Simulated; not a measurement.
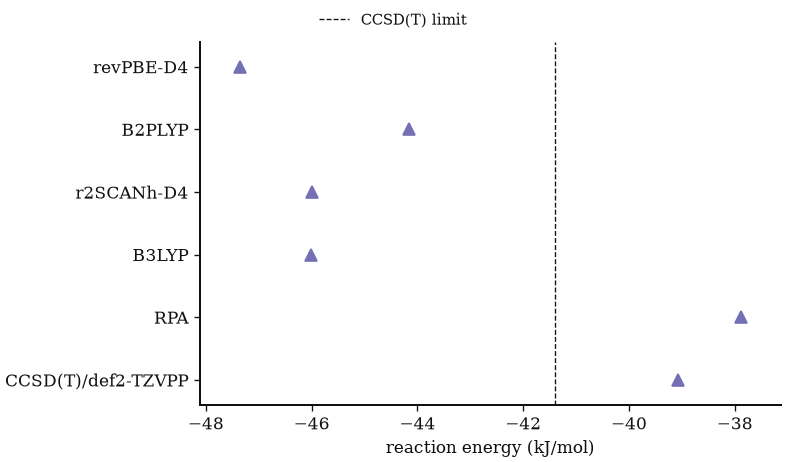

Electronic reaction energy of GeNH₂Cl₃ ([NH2][Ge]([Cl])([Cl])[Cl]) + HCl (Cl) → GeCl₄ ([Cl][Ge]([Cl])([Cl])[Cl]) + NH₃ (N) (SMILES in brackets) at several levels (functionals in def2-TZVPP unless a basis is named), isolated molecules at PBE0-D4 triple-zeta geometries, minima by their frequencies, no zero-point or thermal terms. The line is frozen-core CCSD(T) at the basis limit (MP2 extrapolated from triple and quadruple zeta, plus CCSD(T) less MP2 in a smaller set). B2PLYP and RPA hold a correlation term that converges slowly with the basis, so part of the distance to the limit is basis error. No dispersion term is added to B2PLYP and B3LYP. The distance of CCSD(T)/def2-TZVPP to the limit includes basis error.

> What range do the values span, the line included?

From −47.4 kJ/mol (revPBE-D4) to −37.9 kJ/mol (RPA).

> Which level comes closest to the line (CCSD(T) limit), and which misses most?

Closest CCSD(T)/def2-TZVPP (−39.1 kJ/mol), against −41.4 kJ/mol; farthest revPBE-D4 (−47.4 kJ/mol).

Known limits of this run: no scalar relativity up to krypton; outer-core shells are correlated without core-valence functions, which makes the correlated values less sure.
